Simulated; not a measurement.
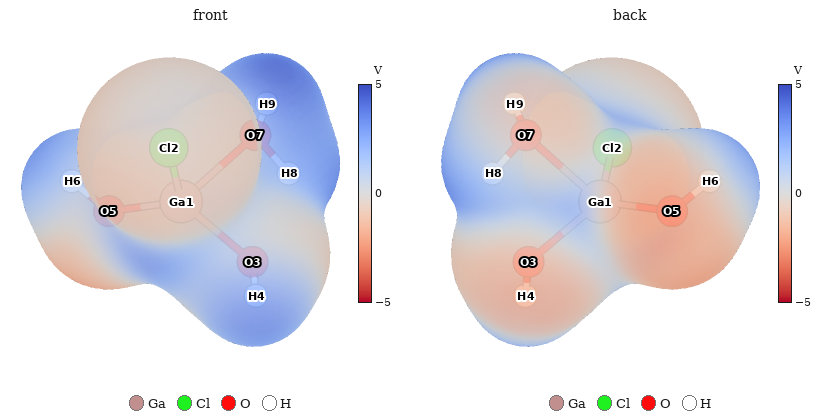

Figure 1: ClGaH4O3. The molecular electrostatic potential painted on the density surface at 0.004 e/bohr³, seen from the front and from behind; red is negative and blue positive.

The calculation used RKS PBE/def2-SVP.

```
atom    x (Å)    y (Å)    z (Å)
  Ga  -0.1668  -0.0765   0.1910
  Cl  -0.2455  -1.0528   2.1575
   O   1.4833   0.3009  -0.5085
   H   2.1063  -0.4466  -0.5253
   O  -1.5632  -0.2128  -0.9334
   H  -2.3512  -0.5492  -0.4685
   O   0.0478   1.9222   0.8746
   H   0.9749   1.8921   0.5121
   H   0.1576   1.8299   1.8445
```

Describe the electrostatic potential map.

The most negative region (about −2.0 V) lies over O5, the most positive (about +3.9 V) over H9. O5 is a likely acceptor of a hydrogen bond.

Cost: the PBE/def2-SVP relaxation behind this (9 atoms in its input) took 17 s on 2 threads of Intel Xeon Platinum 8559C (Emerald Rapids), with a peak memory of 0.18 GiB. The host was shared, so the time is rough. The program was a development build.
